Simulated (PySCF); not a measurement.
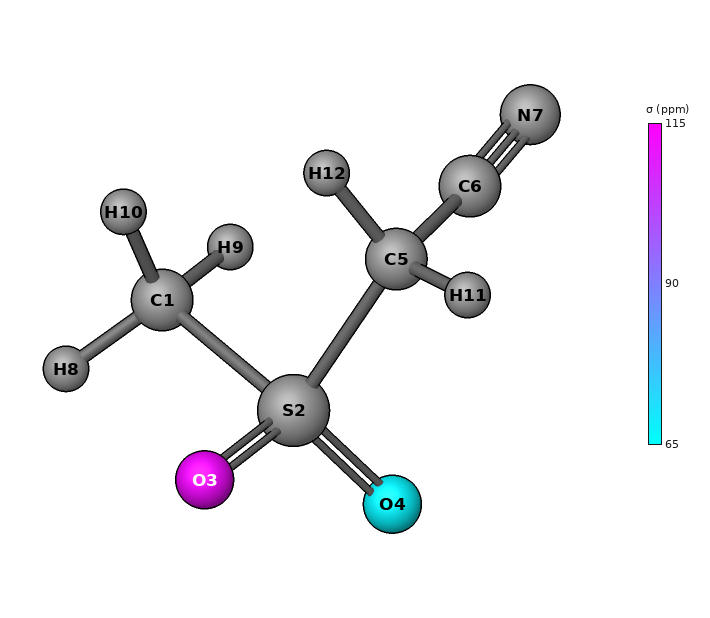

Atoms are coloured by their isotropic NMR shieldings (O only, the others grey). Geometry: a frame of a GFN2-xTB molecular-dynamics simulation, not a minimum. Method: GIAO PBE0/pcSseg-1 NMR shielding, non-relativistic, gas phase (PySCF 2.14.0).

Give the isotropic NMR shieldings of the O atoms atom by atom.

```
atom  σ (ppm)
  O3    112.5
  O4     67.1
```

The PBE0/pcSseg-1 NMR shielding run behind this (12 atoms in its input) took 16 s of wall time on one thread of Arm Neoverse V1, with a peak memory of 0.74 GiB. The host was shared, so the time is rough.
